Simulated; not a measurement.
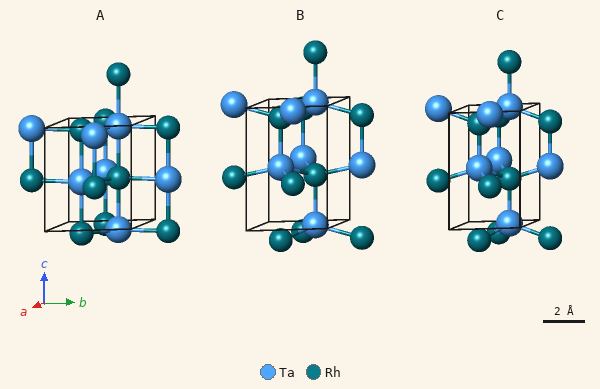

3 geometries from one relaxation of solid TaRh (built on the wurtzite_186 type) (coarse preliminary run), in shuffled order. The picture is a ball-and-stick view of the cell of the calculation, seen slightly off an axis.

Case: wurtzite type (P6_3mc, No. 186).

All numbers below come from an electronic-structure code, DFT PBE, scalar-relativistic, plane waves, PAW. (plane-wave cutoff 420 eV; k-point mesh 6 × 6 × 4; occupations gaussian; smearing width 0.1 eV; no spin polarisation; cell and atoms relaxed; force threshold 0.04 eV/Å; at most 70 steps)

Put them in the order of the run, from the start to the converged end.

Answer. C, B, A. They are steps 0, 3, 13, at +2026 meV per atom, +300 meV per atom relative to the last. After 10 accepted moves (13 points after the start) the energy has fallen by 2026 meV per atom. Largest force component: 0.32 eV/Å at the start, under 0.0001 eV/Å at the end. Pressure: 104.44 GPa at the start and 0.04 GPa at the end. The line search rejected the trial step at point 7 of the run, counted from 0. The SCF was repeated twice at an unchanged geometry on a basis and grid sized afresh for the cell, which shifted the energy by 49.5 meV per atom at most. The largest moves relative to the cell, 0.30 Å, are those of Ta and Rh atoms. Largest moves by element: Ta 0.30 Å, Rh 0.30 Å. The volume changes by +32.4 %, with a = b 3.604 → 4.403 Å (+22.2 %), c 5.771 → 5.121 Å (−11.3 %). Among the contacts that change: Rh–Ta 3.566 → 2.561 Å, Rh–Ta 2.205 → 2.561 Å, Rh–Ta 2.189 → 2.542 Å. New near contacts form: Rh–Ta (3.57 → 2.56 Å). Among the angles between lasting bonds that change: Ta–Rh–Ta 108.1° → 90.0°, Rh–Ta–Rh 108.1° → 90.0°, Rh–Ta–Rh 110.8° → 120.0°. The space group (tolerance 0.01 Å) goes from P6_3mc (No. 186) to P6_3/mmc (No. 194). Cost: 2.1 min on 1 thread of Arm Neoverse N1, with other jobs on the host, peak memory 0.35 GiB.
